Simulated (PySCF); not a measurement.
# SrS⁻: the SCF solver's settings

The same problem is solved with other solver options, one edit a run.

The runs use PySCF 2.14.0; each script names its method and basis.

9 further runs of the same task are left out: 2 for a known fault of the program, 7 that didn't finish.

## 1. Starting geometry

SrS⁻: 2 atoms, charge -1, spin multiplicity 2.

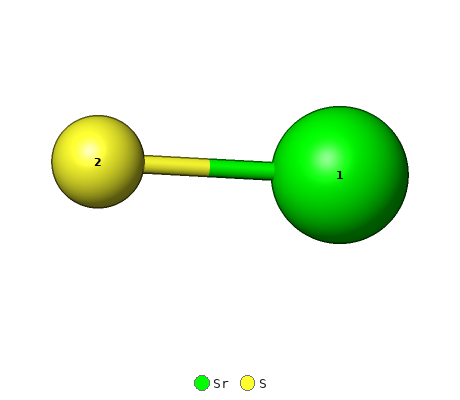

Start geometry, drawn with strontium green, sulfur yellow; atoms are numbered from 1 in the order of the file.

## 2. Base script

The input, input.py:

```python
from pyscf import gto, scf, mp

mol = gto.M(
    atom='Sr 0 0 0; S 0 0 2.599',
    basis='cc-pvdz-dk',
    charge=-1,
    spin=1,
    symmetry=True,
    verbose=3,
)
mf = scf.UHF(mol)
mf = mf.sfx2c1e()
mf.kernel()
mp.MP2(mf, frozen=14).kernel()
mf.dip_moment()
print('orbital energies (hartree):', [e[max(0, n-3):n+3].round(4) for e, n in zip(mf.mo_energy, mol.nelec)])
```

On the command line:

```console
> OMP_NUM_THREADS=1 python input.py
```

Its log is not repeated here.

It gives: E(SCF) = -3575.933272 Eh, E(MP2) − E(SCF) = -0.19531 Eh, ⟨S²⟩ = 0.753.

The bond length is a typed value, not an optimised one. The dipole of an ion depends on the origin.

## 3. Initial guess 1e

Edit 1 changes initial guess: minao → 1e.

input.py, as its differences from that of step 2:

```diff
@@ -12,2 +12,3 @@
 mf = mf.sfx2c1e()
+mf.init_guess = '1e'
 mf.kernel()
```

On the command line:

```console
> OMP_NUM_THREADS=1 python input.py
```

Output:

```text
converged SCF energy = -3575.93327182487  <S^2> = 0.75252038  2S+1 = 2.0025188
E(UMP2) = -3576.12857927637  E_corr = -0.195307451496005
E(SCS-UMP2) = -3576.11860508783  E_corr = -0.185333262958613
Dipole moment(X, Y, Z, Debye): -0.00000, -0.00000, -9.28222
orbital energies (hartree): [array([-0.0923, -0.0923, -0.0526,  0.1321,  0.1321,  0.1573]), array([-0.1111, -0.0923, -0.0923,  0.1277,  0.1659,  0.1659])]
```

It took 2.1 s on 1 thread of Arm Neoverse V2, shared host.

Result: E(SCF) = -3575.933272 Eh (no change), E(MP2) − E(SCF) = -0.19531 Eh, ⟨S²⟩ = 0.753.

## 4. DIIS space 20

Edit 2 changes DIIS space: default → 20.

input.py, as its differences from that of step 2:

```diff
@@ -12,2 +12,3 @@
 mf = mf.sfx2c1e()
+mf.diis_space = 20
 mf.kernel()
```

On the command line:

```console
> OMP_NUM_THREADS=1 python input.py
```

Output:

```text
converged SCF energy = -3575.93327182487  <S^2> = 0.7525204  2S+1 = 2.0025188
E(UMP2) = -3576.12857933825  E_corr = -0.195307513374652
E(SCS-UMP2) = -3576.11860513934  E_corr = -0.185333314467241
Dipole moment(X, Y, Z, Debye): -0.00000, -0.00000, -9.28225
orbital energies (hartree): [array([-0.0923, -0.0923, -0.0526,  0.1321,  0.1321,  0.1573]), array([-0.1111, -0.0923, -0.0923,  0.1277,  0.1659,  0.1659])]
```

Wall time 2.1 s (1 thread of Arm Neoverse V2, shared host).

This run: E(SCF) = -3575.933272 Eh (no change), E(MP2) − E(SCF) = -0.19531 Eh, ⟨S²⟩ = 0.753.

## 5. Initial guess chk

Edit 3 changes initial guess: minao → chk.

input.py, as its differences from that of step 2:

```diff
@@ -12,2 +12,3 @@
 mf = mf.sfx2c1e()
+mf.init_guess = 'chk'
 mf.kernel()
```

On the command line:

```console
> OMP_NUM_THREADS=1 python input.py
```

Output:

```text
converged SCF energy = -3575.93327182486  <S^2> = 0.75252032  2S+1 = 2.0025187
E(UMP2) = -3576.12857940897  E_corr = -0.195307584104388
E(SCS-UMP2) = -3576.11860519727  E_corr = -0.18533337240721
Dipole moment(X, Y, Z, Debye): -0.00000, -0.00000, -9.28229
orbital energies (hartree): [array([-0.0923, -0.0923, -0.0526,  0.1321,  0.1321,  0.1573]), array([-0.1111, -0.0923, -0.0923,  0.1277,  0.1659,  0.1659])]
```

Wall time 2 s (1 thread of Arm Neoverse V2, shared host).

This run: E(SCF) = -3575.933272 Eh (no change), E(MP2) − E(SCF) = -0.19531 Eh, ⟨S²⟩ = 0.753.

## 6. DIIS space off

Edit 4 changes DIIS space: default → off.

input.py, as its differences from that of step 2:

```diff
@@ -12,2 +12,3 @@
 mf = mf.sfx2c1e()
+mf.diis = False
 mf.kernel()
```

On the command line:

```console
> OMP_NUM_THREADS=1 python input.py
```

Output:

```text
converged SCF energy = -3575.9332718236  <S^2> = 0.75252399  2S+1 = 2.0025224
E(UMP2) = -3576.12858001442  E_corr = -0.195308190826695
E(SCS-UMP2) = -3576.1186058619  E_corr = -0.185334038298135
Dipole moment(X, Y, Z, Debye): -0.00000, -0.00000, -9.28203
orbital energies (hartree): [array([-0.0923, -0.0923, -0.0526,  0.1321,  0.1321,  0.1573]), array([-0.1111, -0.0923, -0.0923,  0.1277,  0.1659,  0.1659])]
```

Wall time 2.2 s (1 thread of Arm Neoverse V2, shared host).

Outcome: E(SCF) = -3575.933272 Eh (no change), E(MP2) − E(SCF) = -0.19531 Eh, ⟨S²⟩ = 0.753.

## 7. Side by side

```tsv
run	E(SCF) (hartree)	from base (eV)	gap, α spin (eV)	after the SCF
base	-3575.933272	0	5.03	MP2 correlation -5.315 eV, core frozen
initial guess 1e	-3575.933272	0.0000	5.03	MP2 correlation -5.315 eV, core frozen
DIIS space 20	-3575.933272	0.0000	5.03	MP2 correlation -5.315 eV, core frozen
initial guess chk	-3575.933272	0.0000	5.03	MP2 correlation -5.315 eV, core frozen
DIIS space off	-3575.933272	0.0000	5.03	MP2 correlation -5.315 eV, core frozen
```

Wall time on 1 thread of Arm Neoverse V2, shared host, start-up included: base 2.1 s; initial guess 1e 2.1 s; DIIS space 20 2.1 s; initial guess chk 2 s; DIIS space off 2.2 s.

**Reading.** No change of the SCF energy comes from initial guess 1e or DIIS space 20 or initial guess chk or DIIS space off. PySCF falls back to minao for a guess that it doesn't know or can't read, so that run repeats the base.
